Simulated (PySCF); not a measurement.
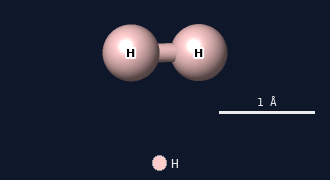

*The structure as given in the input (ball-and-stick view, seen at a tilt).*

Geometry relaxation, with input and output: H2

- system: H2
- method: RKS PBE0-D4/def2-TZVP, density fitting (PySCF 2.14.0)

### What the program printed
```
relax step 1: E = -31.789951 eV, largest force component 0.2069 eV/A
relax step 2: E = -31.790780 eV, largest force component 0.0321 eV/A
relax step 3: E = -31.790800 eV, largest force component 0.0007 eV/A
```

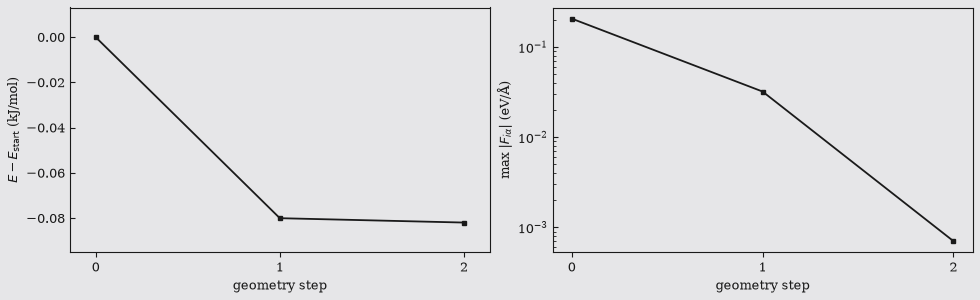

*Progress of the relaxation, step by step (the first geometry is step 0 here and step 1 in the log).*

After 2 geometry steps the energy has fallen by 0.08 kJ/mol. The largest force component goes from 0.21 to 0.00071 eV/Å. No atom moves by more than 0.005 Å after the best rigid fit. Among the contacts that change: H1–H2 0.753 → 0.746 Å. (Atoms are counted from 1 in the order of the input.)

```
Total energy -31.790800 eV, <S^2> 0.0000
```

### Trajectory as extended XYZ (Å, eV, eV/Å), 3 frames, from step=1 to step=3
```
2
Properties=species:S:1:pos:R:3:forces:R:3 step=1 energy=-31.78995
H     0.8775    0.8016    1.4101    0.2069  -0.0284  -0.1258
H     1.5164    0.7139    1.0215   -0.2069   0.0284   0.1258
2
Properties=species:S:1:pos:R:3:forces:R:3 step=2 energy=-31.79078
H     0.8809    0.8012    1.4080   -0.0321   0.0044   0.0196
H     1.5130    0.7144    1.0235    0.0321  -0.0044  -0.0196
2
Properties=species:S:1:pos:R:3:forces:R:3 step=3 energy=-31.79080
H     0.8804    0.8012    1.4083    0.0007  -0.0001  -0.0004
H     1.5135    0.7143    1.0233   -0.0007   0.0001   0.0004
```

The run was set up as follows.

### The input
```python
import json, numpy as np
from pyscf import gto, scf, dft, mp, cc
EV, BOHR = 27.211386245988, 0.529177210903
mol = gto.M(atom="""
H 0.877492 0.801623 1.410087
H 1.516410 0.713937 1.021478
""", basis="def2-tzvp", charge=0, spin=0, max_memory=7225, verbose=0)
def mean_field(mol, dm=None):
    mf = dft.RKS(mol, xc="pbe0").density_fit()
    mf.conv_tol = 1e-9; mf.grids.level = 4
    mf.kernel(dm0=dm)
    if not mf.converged: mf = mf.newton().run(mf.mo_coeff, mf.mo_occ)
    assert mf.converged
    return mf
def d4(mol):
    from pyscf.dispersion.dftd4 import DFTD4Dispersion
    real = gto.M(atom=[(mol.atom_pure_symbol(i), mol.atom_coord(i)) for i in range(2)], unit='B', charge=mol.charge, spin=None, basis='def2-svp', verbose=0)
    r = DFTD4Dispersion(real, xc="pbe0", atm=True).get_dispersion(grad=True); return r["energy"], r["gradient"]
def energy_and_gradient(mol, dm=None):
    mf = mean_field(mol, dm); e, g = d4(mol)
    return mf, (mf.e_tot + e) * EV, (mf.nuc_grad_method().kernel()[:2] + g) * EV / BOHR
out = {}
# rational-function steps on a BFGS-updated Hessian; the first Hessian (eV/A^2) comes from GFN2-xTB
H = np.load("h0.npy"); x = mol.atom_coords(unit="A").ravel(); dm = old = None; trust = 0.2; steps = []
for it in range(90):
    mol.set_geom_(x.reshape(-1, 3), unit="A"); mf, e, g = energy_and_gradient(mol, dm); g = g.ravel(); dm = mf.make_rdm1()
    print(f"relax step {it + 1}: E = {e:.6f} eV, largest force component {abs(g).max():.4f} eV/A", flush=True); steps.append([e, x.reshape(-1, 3).tolist(), (-g).reshape(-1, 3).tolist()])
    if abs(g).max() < 0.008: out['converged'] = True; break
    if old is not None:
        s, z = x - old[0], g - old[1]
        if s @ z > 1e-8: H = H + np.outer(z, z) / (s @ z) - np.outer(H @ s, H @ s) / (s @ H @ s)
        trust = max(0.03, trust / 2) if e > old[2] + 1e-4 else min(0.35, trust * 1.3)
    w, V = np.linalg.eigh(H); w = np.maximum(abs(w), 0.08); f = V.T @ g; M = np.diag(np.append(w, 0.0)); M[-1, :-1] = M[:-1, -1] = f
    dx = V @ (-f / (w - np.linalg.eigvalsh(M)[0])); big = np.linalg.norm(dx.reshape(-1, 3), axis=1).max(); dx *= min(1, trust / big)
    old = (x, g, e); x = x + dx
out.update(energy=e, forces=steps[-1][2], positions=steps[-1][1], steps=steps)
out['s2'] = mf.spin_square()[0]; out['nelec'] = mol.nelec
print(f"Total energy {out['energy']:.6f} eV, <S^2> {out['s2']:.4f}")
json.dump(out, open("out.json", "w"), default=float)
```

Launch command:
```bash
OMP_NUM_THREADS=4 python run.py
```

### Summary

```json
{"quantity": "outcome", "value": "converged"}
{"quantity": "total energy", "value": "−31.7908 eV"}
{"quantity": "largest force (length of the vector) at the end", "value": "0.001 eV/Å"}
{"quantity": "hardware", "value": "4 threads of Arm Neoverse V2, 23 GiB of memory available, shared host"}
{"quantity": "wall time", "value": "1 s (CPU time 1.4 s)"}
{"quantity": "peak memory", "value": "0.17 GiB"}
```
